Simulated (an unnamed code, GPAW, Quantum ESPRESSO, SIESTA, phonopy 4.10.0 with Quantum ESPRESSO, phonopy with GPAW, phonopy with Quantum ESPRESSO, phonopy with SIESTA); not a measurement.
**BiN (F-43m): modes at Γ in several programs**

Aim: the zone-centre modes of BiN (F-43m) from the forces on displaced atoms, in more than one program.

Calculated with Quantum ESPRESSO 7.5; DFT LDA, scalar-relativistic, plane waves, JTH PAW pseudopotentials (first level).

The structure was built from a prototype and need not be the compound's stable phase.

## (1) Starting point

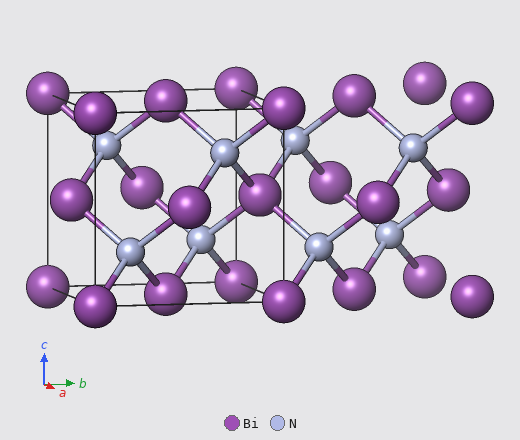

The cell as given, slightly off an axis (bismuth purple, nitrogen light blue). 1×2×1 cells are drawn. This picture shows the conventional cell, with its axes. Bonds to atoms that aren't drawn are left out. Some periodic images of atoms are drawn too.

Coordinates:

```cif
data_structure
_symmetry_space_group_name_H-M 'P 1'
_symmetry_Int_Tables_number 1
_cell_length_a 3.8222
_cell_length_b 3.8222
_cell_length_c 3.8222
_cell_angle_alpha 60.000
_cell_angle_beta 60.000
_cell_angle_gamma 60.000
_cell_volume 39.48
loop_
_atom_site_label
_atom_site_type_symbol
_atom_site_fract_x
_atom_site_fract_y
_atom_site_fract_z
_atom_site_occupancy
Bi1 Bi 0.00000 0.00000 0.00000 1
N2 N 0.25000 0.25000 0.25000 1
```

## (2) A probe with smearing

A cheap run with smearing and empty bands tells whether the crystal has a gap, which sets the smearing width and the k meshes later on.

This step: DFT LDA, scalar-relativistic, plane waves, PAW; PAW set soft_1 (unnamed code).

File input.yaml:

```yaml
crystal:
  lattice:
    - [0.0, 2.70269, 2.70269]
    - [2.70269, 0.0, 2.70269]
    - [2.70269, 2.70269, 0.0]
  atoms:
    - { symbol: Bi, position: [0.0, 0.0, 0.0] }
    - { symbol: "N", position: [0.25, 0.25, 0.25] }
kpoints:
  mp_grid: { grid: [6, 6, 6] }
hamiltonian:
  xc: lda
  pseudopotentials: { kind: paw, paw: { folder: soft_1 }, xc_functional: pbe }
scf:
  occupations: { method: gaussian, width: 0.1 }
output:
  forces: true
  stress: true
  eigenvalues: true
```

Run with:

```console
> dft run input.yaml --threads 4 --pin off --max-ram 9216MiB --backend cpu --events-out ev --progress --plain --runs-dir out
```

Numbers of over 12 decimals in the logs are rounded to 6 here.

What it wrote:

```text
Engine: dft, aarch64-unknown-linux-gnu
Pseudopotentials: kind: paw
Pseudopotential: Bi, paw, valence charge 15, recommended cutoff 420 eV (normal), soft_1/Bi.paw
Pseudopotential: N, paw, valence charge 5, recommended cutoff 420 eV (normal), soft_1/N.paw
Functional definition: SPW92
  exchange = slater_x
  correlation = pw_c
Crystal: 2 atoms, lattice volume = 39.484 Å³
Basis set: ecut = 420 eV, 749 PW (Γ)
Bands: 14, of which v1, the nominal top of the filled ones, is band 10 counted from 1 (9 counted from 0)
Symmetry: 24 space group operations
Space group: F-43m (ITA 216), of the structure as read, at distance tolerance 3.4e-5 Å
k-points: 16 of 216 (time reversal used)
Non-local potential: Bi, projectors of the file, l = 0: 2, l = 1: 2, l = 2: 2, l = 3: 1
Non-local potential: N, projectors of the file, l = 0: 2, l = 1: 2, l = 2: 1
[...]
E_ewald      = -1686.952273
  E_core_change = 0.075223  (= ΣΔE_core)
  E_smearing   = -0.002502  (= −TS)
  E_closure    = -0.000000  (closes the sum)
  Σ components = -12460.037985   (vs F -12460.037985, Δ=0.00e0)
--- Forces (eV/Å), atoms counted from 1 ---
  atom   1  Bi    -0.00000000     0.00000000     0.00000000
  atom   2  N      0.00000000    -0.00000000    -0.00000000
  max |Σ_I F_I| component: 1.11e-16 eV/Å
--- Stress (GPa, compression-positive) ---
        2.057545      -0.000000      -0.000000
        0.000000       2.057545       0.000000
       -0.000000       0.000000       2.057545
  P = ⅓ Tr σ = 2.0575 GPa (20.575 kbar)
--- Band table (eV; the first three rows and the last of 16) ---
  k-point 0: bands = [... 6 lower, 3.6363, 8.2052, 8.2052, 8.2052, 13.5447, 13.5447, 13.5447, 16.9281]
  k-point 1: bands = [... 6 lower, 2.8529, 7.9429, 7.9429, 8.1266, 12.7106, 13.8554, 13.8554, 18.5355]
  k-point 2: bands = [... 6 lower, 1.1320, 7.4994, 7.4994, 7.6856, 12.9733, 14.2255, 14.2255, 18.1701]
  k-point 15: bands = [... 6 lower, -0.6085, 5.4249, 5.6080, 10.6675, 11.1605, 14.2681, 15.9668, 17.0936]
[key lines of the parts left out:]
SCF converged after 7 iterations
Free energy (F): -12460.037985 eV
Fermi energy:    10.619738 eV
```

The job ended after 0.45 s (4 threads of Arm Neoverse V2, shared host; peak memory 0.27 GiB).

Worked out from the results:

| Item | Value |
| --- | --- |
| pressure | 2.058 GPa |
| volume per atom | 19.74 Å³ |
| gap on the k-mesh | 0 eV |

No gap opens on this mesh, so smearing is kept; the start stands at 2.1 GPa.

## (3) Relaxing the cell, Quantum ESPRESSO LDA

A level has its own equilibrium cell, which is sought here; levels that aren't relaxed below take the first one's cell. Plane waves with JTH PAW potentials: the basis doesn't move with the atoms and converges with the cutoff.

This step: DFT LDA, scalar-relativistic, plane waves, JTH PAW pseudopotentials (Quantum ESPRESSO 7.5).

File relax.py:

```python
import os
import numpy as np
from ase.io import read, write
from ase.calculators.espresso import Espresso, EspressoProfile
from ase.constraints import FixSymmetry
from ase.optimize import BFGS
from ase.filters import FrechetCellFilter

def calculator(label):
    return Espresso(profile=EspressoProfile(command='mpirun -n 4 pw.x -nk 4', pseudo_dir=os.path.abspath('pseudo')), directory=label,
                    pseudopotentials={'Bi': 'Bi.upf', 'N': 'N.upf'}, kpts=(14, 14, 14),
                    input_data=dict(ecutwfc=68.0, ecutrho=340.0, occupations='smearing', smearing='fd', degauss=0.00735, conv_thr=1e-10,
                                    mixing_beta=0.7, electron_maxstep=200, tprnfor=True, tstress=True, disk_io='none'))

atoms = read('POSCAR')
atoms.set_constraint(FixSymmetry(atoms, symprec=1e-3))
atoms.calc = calculator('relax')
opt = BFGS(FrechetCellFilter(atoms), trajectory='relax.traj')
if not opt.run(fmax=0.002, steps=80):
    raise RuntimeError('relaxation not converged')
print('cell', atoms.cell.cellpar().round(4), 'volume per atom', round(atoms.get_volume() / len(atoms), 4))
```

File POSCAR:

```
Bi N 
 1.0000000000000000
     0.0000000000000000    2.7026900000000000    2.7026900000000000
     2.7026900000000000    0.0000000000000000    2.7026900000000000
     2.7026900000000000    2.7026900000000000    0.0000000000000000
 Bi  N  
   1   1
Direct
  0.0000000000000000  0.0000000000000000 -0.0000000000000000
  0.2500000000000000  0.2500000000000000  0.2500000000000000
```

Run with:

```console
> python relax.py
```

What it wrote:

```text
[clock times left out]
Step          Energy          fmax
BFGS:    0   -12393.445089        0.192010
BFGS:    1   -12393.446611        0.139728
BFGS:    2   -12393.448600        0.002944
BFGS:    3   -12393.448606        0.000865
cell [ 3.8418  3.8418  3.8418 60.     60.     60.    ] volume per atom 20.0472
```

Step by step:

```tsv
step	energy less that of the first step (eV)	volume (Å³)
1	0.0000	39.48
2	-0.0015	39.65
3	-0.0035	40.08
4	-0.0035	40.09
```

```tsv
conventional cell, symmetrised	before	after	change
a (Å)	5.405	5.433	+0.5 %
b (Å)	5.405	5.433	+0.5 %
c (Å)	5.405	5.433	+0.5 %
volume (Å³/atom)	19.74	20.05	+1.5 %
```

Final coordinates:

```
Bi N
1.0
     0.00000    2.71655    2.71655
     2.71655    0.00000    2.71655
     2.71655    2.71655    0.00000
Bi N
1 1
Direct
  0.00000 0.00000 0.00000
  0.25000 0.25000 0.25000
```

Numbers from this step:

```yaml
volume_per_atom: 20.05 Å³
```

The cutoff is raised for this step, since the stress converges more slowly than the forces and a low one would shrink the cell.

## (4) Forces on displaced atoms, Quantum ESPRESSO LDA (own cell)

At the zone centre all cells move alike, so single atoms of the unit cell are moved, by 0.02 Å along the few directions that symmetry leaves unlike.

File forces.py:

```python
import os
import numpy as np
from ase.io import read, write
from ase.calculators.espresso import Espresso, EspressoProfile
from glob import glob

def calculator(label):
    return Espresso(profile=EspressoProfile(command='mpirun -n 4 pw.x -nk 4', pseudo_dir=os.path.abspath('pseudo')), directory=label,
                    pseudopotentials={'Bi': 'Bi.upf', 'N': 'N.upf'}, kpts=(14, 14, 14),
                    input_data=dict(ecutwfc=50.0, ecutrho=250.0, occupations='smearing', smearing='fd', degauss=0.00735, conv_thr=1e-10,
                                    mixing_beta=0.7, electron_maxstep=200, tprnfor=True, tstress=False, disk_io='none'))

forces = []
for name in sorted(glob('POSCAR-*')):
    atoms = read(name, format='vasp')
    atoms.calc = calculator(name.replace('POSCAR', 'disp'))
    forces.append(atoms.get_forces())
    print(name, 'energy', round(atoms.get_potential_energy(), 6), 'eV  largest force', round(float(abs(forces[-1]).max()), 5), 'eV/A', flush=True)
np.save('forces.npy', np.array(forces))
```

File POSCAR:

```
Bi N 
 1.0000000000000000
     0.0000000000000000    2.7165519999999970    2.7165519999999983
     2.7165520000000001    0.0000000000000000    2.7165519999999992
     2.7165520000000001    2.7165519999999979    0.0000000000000000
 Bi  N  
   1   1
Direct
  0.0000000000000000  0.0000000000000000  0.0000000000000000
  0.2499999999999999  0.2500000000000001  0.2500000000000000
```

File displace.py:

```python
import phonopy
from phonopy.interface.calculator import read_crystal_structure, write_supercells_with_displacements

cell, info = read_crystal_structure('POSCAR', interface_mode='vasp')
ph = phonopy.Phonopy(cell, supercell_matrix=[1, 1, 1], primitive_matrix='P')
ph.generate_displacements(distance=0.02)
write_supercells_with_displacements('vasp', ph.supercell, ph.supercells_with_displacements)
ph.save('phonopy_disp.yaml')
print(len(ph.supercells_with_displacements), 'displaced supercells of', len(ph.supercell), 'atoms')
```

Run with:

```console
> python displace.py
> python forces.py
```

What it wrote:

```text
POSCAR-001 energy -12393.418381 eV  largest force 0.07531 eV/A
POSCAR-002 energy -12393.418381 eV  largest force 0.07527 eV/A
```

The largest force component is 0.075 eV/Å. The forces are taken at 50 Ry, well under the cutoff of the relaxation, so they carry a larger basis error.

## (5) Force constants by phonopy, Quantum ESPRESSO LDA (own cell)

Forces over shifts give the constants, symmetry fills in the rest, and the drift of the forces is removed so that the acoustic modes vanish at Γ.

File phonons.py:

```python
import numpy as np
import phonopy

ph = phonopy.load('phonopy_disp.yaml', produce_fc=False, is_nac=False)
f = np.load('forces.npy')
ph.forces = f - f.mean(axis=1, keepdims=True)
ph.produce_force_constants()
ph.symmetrize_force_constants()
ph.run_qpoints([[0, 0, 0]])
print('THz', np.round(ph.qpoints.frequencies[0], 3))
ph.set_irreps([0, 0, 0], degeneracy_tolerance=0.05)
ph.show_irreps()
```

Run with:

```console
> python phonons.py
```

What it wrote:

```text
THz [-0.    -0.     0.     9.956  9.956  9.956]

-------------------------------
  Irreducible representations
-------------------------------
q-point: [0. 0. 0.]
Point group: -43m
Point group at q-point: -43m

Original rotation matrices:

     1         2         3         4         5         6
 --------  --------  --------  --------  --------  --------
  1  0  0   0  1  0   0  0  1  -1 -1 -1  -1 -1 -1   1  0  0
  0  1  0   0  0  1  -1 -1 -1   1  0  0   0  0  1  -1 -1 -1
  0  0  1  -1 -1 -1   1  0  0   0  1  0   0  1  0   0  0  1

     7         8         9        10        11        12
 --------  --------  --------  --------  --------  --------
  0  1  0   0  0  1  -1 -1 -1   1  0  0   0  1  0   0  0  1
  1  0  0   0  1  0   1  0  0   0  1  0   0  0  1  -1 -1 -1
 -1 -1 -1   1  0  0   0  0  1  -1 -1 -1   1  0  0   0  1  0

    13        14        15        16        17        18
 --------  --------  --------  --------  --------  --------
  1  0  0   0  1  0   0  0  1  -1 -1 -1   0  1  0   0  0  1
 -1 -1 -1   1  0  0   0  1  0   0  0  1  -1 -1 -1   1  0  0
  0  1  0   0  0  1  -1 -1 -1   1  0  0   0  0  1  -1 -1 -1

    19        20        21        22        23        24
 --------  --------  --------  --------  --------  --------
 -1 -1 -1   1  0  0   0  0  1  -1 -1 -1   1  0  0   0  1  0
  0  1  0   0  0  1   1  0  0   0  1  0   0  0  1  -1 -1 -1
  1  0  0   0  1  0   0  1  0   0  0  1  -1 -1 -1   1  0  0

Transformation matrix:

 0.000  0.500  0.500
-0.500 -0.500  0.000
 0.500  0.000  0.500

Rotation matrices after transformation matrix:

     E        S4        C2        S4        C2        sgd
 --------  --------  --------  --------  --------  --------
  1  0  0   0  1  0  -1  0  0   0 -1  0   1  0  0   0  1  0
  0  1  0  -1  0  0   0 -1  0   1  0  0   0 -1  0   1  0  0
  0  0  1   0  0 -1   0  0  1   0  0 -1   0  0 -1   0  0  1

    C2        sgd       C3        sgd       C3        S4
 --------  --------  --------  --------  --------  --------
 -1  0  0   0 -1  0   0  0  1   0  0 -1   0  0  1   0  0 -1
  0  1  0  -1  0  0   1  0  0   0  1  0  -1  0  0   0 -1  0
  0  0 -1   0  0  1   0  1  0  -1  0  0   0 -1  0   1  0  0

    C3        sgd       C3        S4        C3        S4
 --------  --------  --------  --------  --------  --------
  0  0 -1   0  0  1   0  0 -1   0  0  1   0  1  0  -1  0  0
  1  0  0   0  1  0  -1  0  0   0 -1  0   0  0  1   0  0 -1
  0 -1  0   1  0  0   0  1  0  -1  0  0   1  0  0   0  1  0

    C3        sgd       C3        sgd       C3        S4
 --------  --------  --------  --------  --------  --------
  0 -1  0   1  0  0   0 -1  0   1  0  0   0  1  0  -1  0  0
  0  0  1   0  0 -1   0  0 -1   0  0  1   0  0 -1   0  0  1
 -1  0  0   0 -1  0   1  0  0   0  1  0  -1  0  0   0 -1  0

Character table:

  1 (  -0.000): T2
    ( 3,   0.0) ( 1, 180.0) ( 1, 180.0) ( 1, 180.0) ( 1, 180.0) ( 1,   0.0)
    ( 1, 180.0) ( 1,   0.0) ( 0,   0.0) ( 1,   0.0) ( 0,   0.0) ( 1, 180.0)
    ( 0,   0.0) ( 1,   0.0) ( 0,   0.0) ( 1, 180.0) ( 0,   0.0) ( 1, 180.0)
    ( 0,   0.0) ( 1,   0.0) ( 0,   0.0) ( 1,   0.0) ( 0,   0.0) ( 1, 180.0)

  4 (   9.956): T2
    ( 3,   0.0) ( 1, 180.0) ( 1, 180.0) ( 1, 180.0) ( 1, 180.0) ( 1,   0.0)
    ( 1, 180.0) ( 1,   0.0) ( 0,   0.0) ( 1,   0.0) ( 0,   0.0) ( 1, 180.0)
    ( 0,   0.0) ( 1,   0.0) ( 0,   0.0) ( 1, 180.0) ( 0,   0.0) ( 1, 180.0)
    ( 0,   0.0) ( 1,   0.0) ( 0,   0.0) ( 1,   0.0) ( 0,   0.0) ( 1, 180.0)
```

Worked out from the results:

- highest optical zone-centre mode (no LO-TO term): 332.1 cm⁻¹
- lowest optical zone-centre mode: 332.1 cm⁻¹

No LO-TO term; unit eigenvectors of the mass-weighted matrix. The modes at Γ (shares of kinetic energy by element, %):

```tsv
mode	frequency (cm⁻¹)	symmetry	Bi %	N %
1	0.0	T2	94	6
2	0.0	T2	94	6
3	0.0	T2	94	6
4	332.1	T2	6	94
5	332.1	T2	6	94
6	332.1	T2	6	94
```

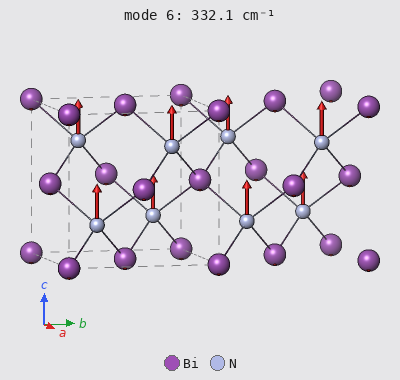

Displacement patterns of mode 6 at Γ; arrows are exaggerated. Bonds to atoms that aren't drawn are left out. 1×2×1 conventional cells are drawn. Some periodic images of atoms are drawn too.

The lowest optical mode at Γ lies at 332 cm⁻¹.

## (6) The level's own cell, SIESTA LDA DZP

A level has its own equilibrium cell, which is sought here; levels that aren't relaxed below take the first one's cell. Strictly confined atomic orbitals (DZP) keep the basis small; forces then carry an error of the basis and a ripple from the real-space grid.

This step: DFT LDA, numerical atomic orbitals (DZP), PseudoDojo norm-conserving pseudopotentials converted to PSML (SIESTA 5.4.2).

File relax.py:

```python
import os
import numpy as np
from ase.io import read, write
from ase.units import Rydberg
from ase.calculators.siesta import Siesta
from ase.calculators.siesta.parameters import Species
from ase.constraints import FixSymmetry
from ase.optimize import BFGS
from ase.filters import FrechetCellFilter

def calculator(label):
    return Siesta(label='siesta', directory=label, command='mpirun -n 4 siesta < PREFIX.fdf > PREFIX.out', xc='PW92', basis_set='DZP',
                  energy_shift=0.02 * Rydberg, mesh_cutoff=800 * Rydberg, spin='non-polarized', pseudo_path=os.path.abspath('pseudo'), symlink_pseudos=True,
                  species=[Species(symbol=e, basis_set='DZP', pseudopotential=e + '.psml') for e in ['Bi', 'N']],
                  fdf_arguments={'kgrid.MonkhorstPack': ['14 0 0 0.0', '0 14 0 0.0', '0 0 14 0.0'], 'SCF.DM.Tolerance': 1e-6, 'MaxSCFIterations': 200, 'SCF.MustConverge': True,
                                 'ElectronicTemperature': '0.1 eV', 'SCF.Mixer.Weight': 0.2, 'SCF.Mixer.History': 8, 'Diag.ParallelOverK': True,
                                 'Grid.CellSampling': ['0.5 0.5 0.0', '0.5 0.0 0.5', '0.0 0.5 0.5']})

atoms = read('POSCAR')
atoms.set_constraint(FixSymmetry(atoms, symprec=1e-3))
atoms.calc = calculator('relax')
opt = BFGS(FrechetCellFilter(atoms), trajectory='relax.traj')
if not opt.run(fmax=0.002, steps=80):
    raise RuntimeError('relaxation not converged')
print('cell', atoms.cell.cellpar().round(4), 'volume per atom', round(atoms.get_volume() / len(atoms), 4))
```

POSCAR is that of step 4.

Run with:

```console
> python relax.py
```

What it wrote:

```text
[clock times left out]
Step          Energy          fmax
BFGS:    0    -2507.416866        0.141581
BFGS:    1    -2507.417587        0.094257
BFGS:    2    -2507.418175        0.001601
cell [ 3.8302  3.8302  3.8302 60.     60.     60.    ] volume per atom 19.8661
```

Step by step:

```tsv
step	energy less that of the first step (eV)	largest force (eV/Å)	volume (Å³)
1	0.0000	0.0011	40.09
2	-0.0007	0.0008	39.97
3	-0.0013	0.0001	39.73
```

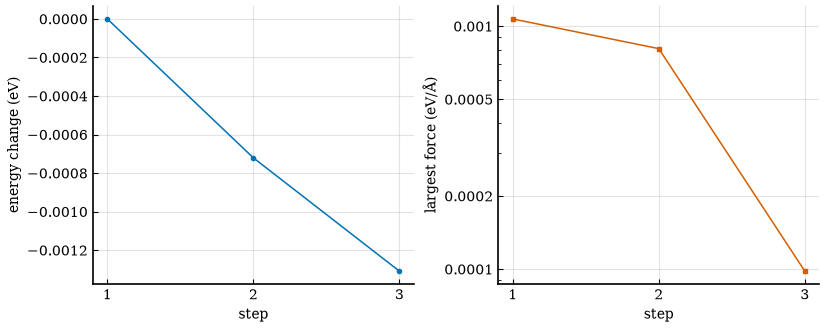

Energy and largest force along the relaxation.

```tsv
conventional cell, symmetrised	before	after	change
a (Å)	5.433	5.417	-0.3 %
b (Å)	5.433	5.417	-0.3 %
c (Å)	5.433	5.417	-0.3 %
volume (Å³/atom)	20.05	19.87	-0.9 %
```

Final coordinates:

```
Bi N
1.0
     0.00000    2.70835    2.70835
     2.70835    0.00000    2.70835
     2.70835    2.70835    0.00000
Bi N
1 1
Cartesian
  0.0000 0.0000 0.0000
  1.3542 1.3542 1.3542
```

Worked out from the results:

| Quantity | Value |
| --- | --- |
| volume per atom | 19.87 Å³ |

Its volume is 0.9 % below that of the first level.

## (7) Displaced cells, SIESTA LDA DZP (own cell)

File forces.py:

```python
import os
import numpy as np
from ase.io import read, write
from ase.units import Rydberg
from ase.calculators.siesta import Siesta
from ase.calculators.siesta.parameters import Species
from glob import glob

def calculator(label):
    return Siesta(label='siesta', directory=label, command='mpirun -n 4 siesta < PREFIX.fdf > PREFIX.out', xc='PW92', basis_set='DZP',
                  energy_shift=0.02 * Rydberg, mesh_cutoff=800 * Rydberg, spin='non-polarized', pseudo_path=os.path.abspath('pseudo'), symlink_pseudos=True,
                  species=[Species(symbol=e, basis_set='DZP', pseudopotential=e + '.psml') for e in ['Bi', 'N']],
                  fdf_arguments={'kgrid.MonkhorstPack': ['14 0 0 0.0', '0 14 0 0.0', '0 0 14 0.0'], 'SCF.DM.Tolerance': 1e-6, 'MaxSCFIterations': 200, 'SCF.MustConverge': True,
                                 'ElectronicTemperature': '0.1 eV', 'SCF.Mixer.Weight': 0.2, 'SCF.Mixer.History': 8, 'Diag.ParallelOverK': True,
                                 'Grid.CellSampling': ['0.5 0.5 0.0', '0.5 0.0 0.5', '0.0 0.5 0.5']})

forces = []
for name in sorted(glob('POSCAR-*')):
    atoms = read(name, format='vasp')
    atoms.calc = calculator(name.replace('POSCAR', 'disp'))
    forces.append(atoms.get_forces())
    print(name, 'energy', round(atoms.get_potential_energy(), 6), 'eV  largest force', round(float(abs(forces[-1]).max()), 5), 'eV/A', flush=True)
np.save('forces.npy', np.array(forces))
```

File POSCAR:

```
Bi N 
 1.0000000000000000
     0.0000000000000000    2.7083454999999992    2.7083455000000005
     2.7083455000000001    0.0000000000000000    2.7083454999999996
     2.7083455000000001    2.7083454999999983    0.0000000000000000
 Bi  N  
   1   1
Direct
  0.0000000000000000  0.0000000000000000  0.0000000000000000
  0.2500000000000000  0.2500000000000000  0.2500000000000001
```

displace.py is that of step 4.

Run with:

```console
> python displace.py
> python forces.py
```

What it wrote:

```text
POSCAR-001 energy -2507.393077 eV  largest force 0.09924 eV/A
POSCAR-002 energy -2507.393101 eV  largest force 0.09906 eV/A
```

Numbers from this step:

| Property | Result |
| --- | --- |
| net force left over, by displaced cell | 2.60e-4, 9.30e-4 eV/Å |

The largest force component is 0.099 eV/Å.

[end of part 1 of 2]

[Host names and launcher messages were left out of these logs when they were recorded.]

[Logs are printed without paths, hosts, clocks, repeated set-up lines and the standing remarks that a program may print on its own settings, such as how far it seeks lower states.]

[Hosts, paths, dates, database ids (printed as entryN), source tags and the programs' standing remarks are cut or masked in the printed files.]
